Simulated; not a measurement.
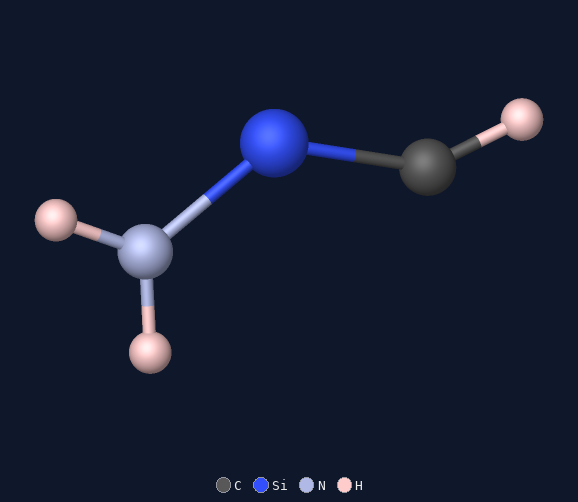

Every bond is drawn as one stick, whatever its order.

The geometry was computed by an optimisation with PBE0-D4/def2-TZVP. No frequency run is at hand to confirm it as a minimum.

> What is the molecular formula?

CH₃NSi, 6 atoms: 1 carbon, 3 hydrogen, 1 nitrogen and 1 silicon.

> What is the point group of this geometry?

Cs.

> How many bonds of each kind are drawn?

2 N–H, 1 C–Si, 1 N–Si, 1 C–H. Sticks follow a distance rule.

The parts below concern this one geometry. Atoms keep their numbers from picture to picture.

### Shape

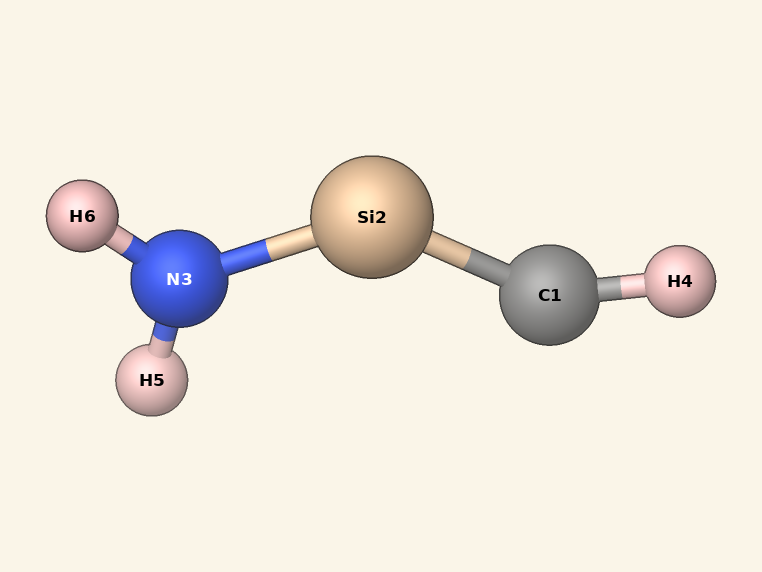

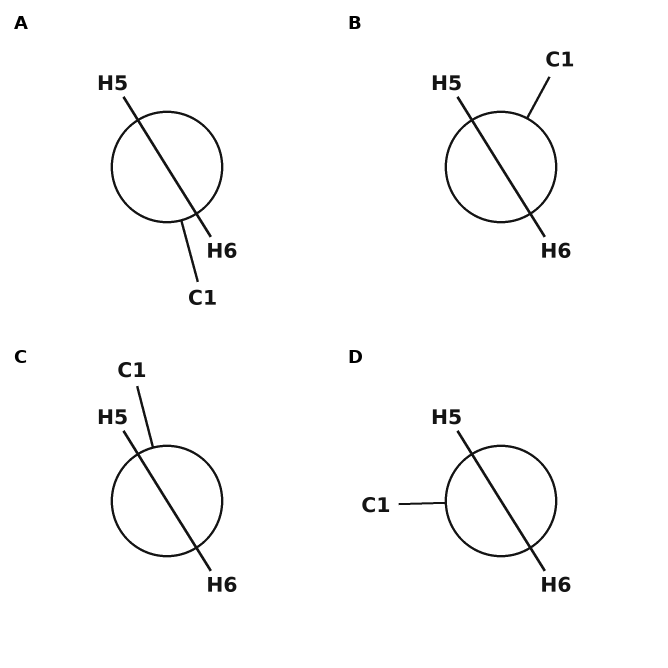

Distant atoms are faded towards the background colour. Bonds that would overlap in a projection are set slightly apart. No frequency run is at hand to confirm it as a minimum.

> Which Newman projection shows the view along N3–Si2, with N3 in front?

C. The torsion angle H5–N3–Si2–C1 is 0°, synperiplanar (eclipsed).

### Dipole moment

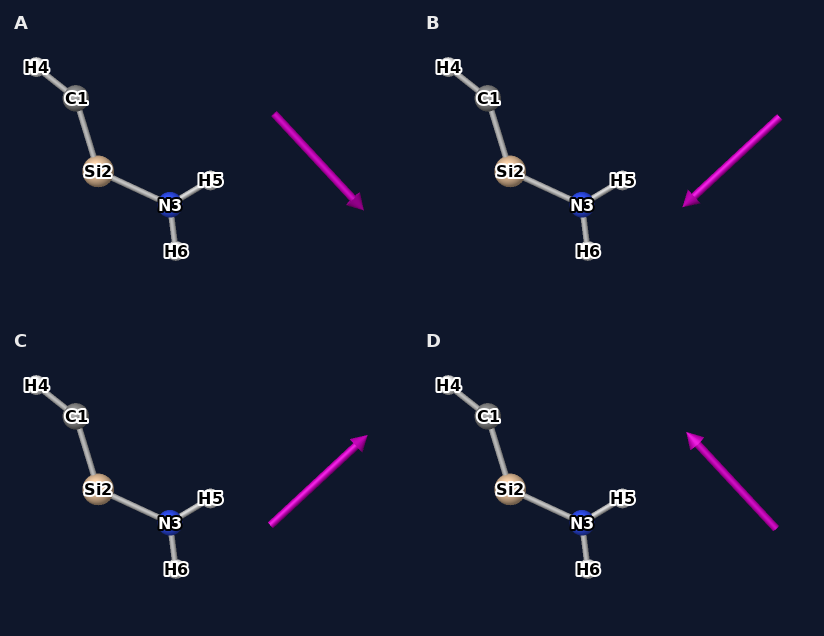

The same molecule four times, each with an arrow. No frequency run is at hand to confirm it as a minimum. Level of theory: RKS PBE0-D4/def2-TZVP.

> Which arrow points along the dipole moment, from the negative to the positive end?

A. The dipole moment is 3.00 D; it points from the side of H4 to the side of H6 (the outermost atoms at the two ends).

### Electronic properties

No frequency run is at hand to confirm it as a minimum. Level of theory: RKS PBE0-D4/def2-TZVPP.

What does the calculation give?

- HOMO energy (Kohn–Sham orbital): −6.00 eV
- LUMO energy (Kohn–Sham orbital): −2.80 eV
- HOMO–LUMO gap: 3.20 eV

### Charges

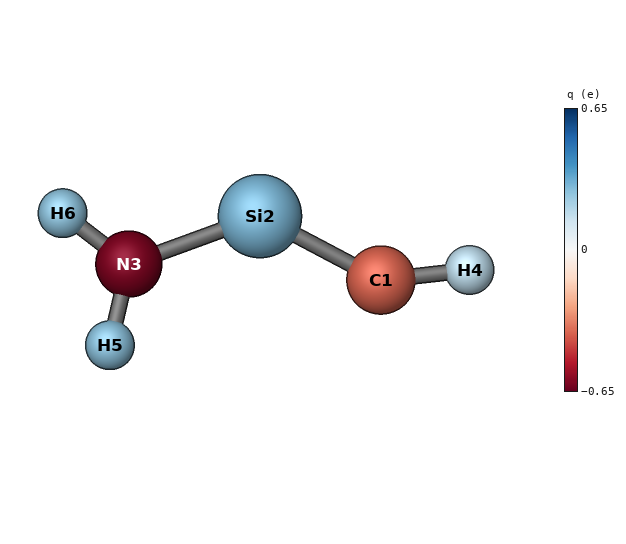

Atoms are coloured by their Mulliken charges. No frequency run is at hand to confirm it as a minimum. Properties computed with RKS PBE0-D4/def2-TZVP.

List the Mulliken charges.

```json
{"atom": "C1", "value (e)": "−0.38"}
{"atom": "Si2", "value (e)": "0.29"}
{"atom": "N3", "value (e)": "−0.61"}
{"atom": "H4", "value (e)": "0.17"}
{"atom": "H5", "value (e)": "0.27"}
{"atom": "H6", "value (e)": "0.26"}
```

Mulliken values depend strongly on the basis set and can even reverse the polarity of a bond.

Wall-clock times with 6 atoms in the input: PBE0-D4/def2-TZVPP, 1.5 s; PBE0-D4/def2-TZVP, 25 s. They ran on 2 threads of Arm Neoverse V1. Launch command: `dft run in.yaml --threads 2 --pin off --events-out ev --progress --plain --max-ram 4352MiB`. This isn't a like-for-like benchmark. The hosts were shared with other jobs. The program was a development build.
